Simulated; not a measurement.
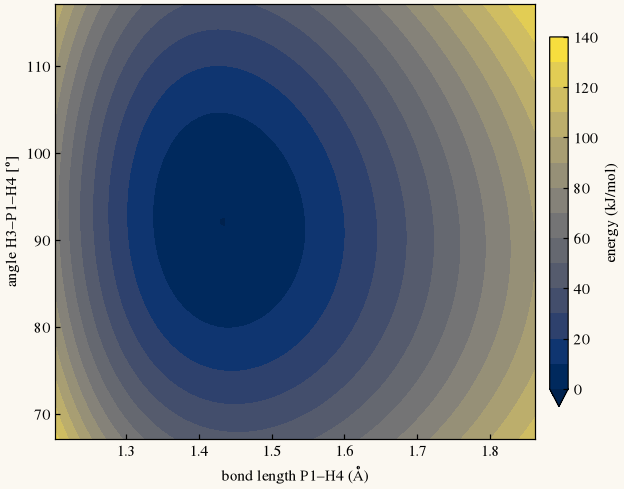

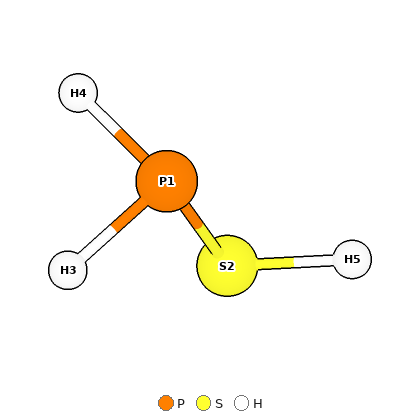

Energy landscape of H3PS, SMILES PS. 
- Coordinates scanned: (1) bond length P1–H4; (2) angle H3–P1–H4.
- Nothing is relaxed (all other coordinates rigid).
- The grid has 15 × 15 points.
- Points are written as (first, second).
- Energies: kJ/mol, counted from the lowest grid point.
- Computed with an electronic-structure code, RKS SPW92 (LDA)/def2-TZVP.

Drawn: filled contours. Between grid points the surface is interpolated. The second picture is the structure at the lowest point.

Q: Where are the wells?

A: The lowest grid point is at (1.439 Å, 92.1°). It is the only kind of minimum in the scanned range. The highest grid point, (1.862 Å, 117.1°), lies 131 kJ/mol above the lowest. Round the minimum the two coordinates are weakly coupled (coupling 0.06 in units of the two stiffnesses).

Each point was launched as `dft run input.yaml --threads 1 --pin off --max-ram 2560MiB --backend cpu --events-out ev --progress --plain --runs-dir out`. Time for the 225 points that were run: 3.8 min on 1 thread of Arm Neoverse V1 (shared host).
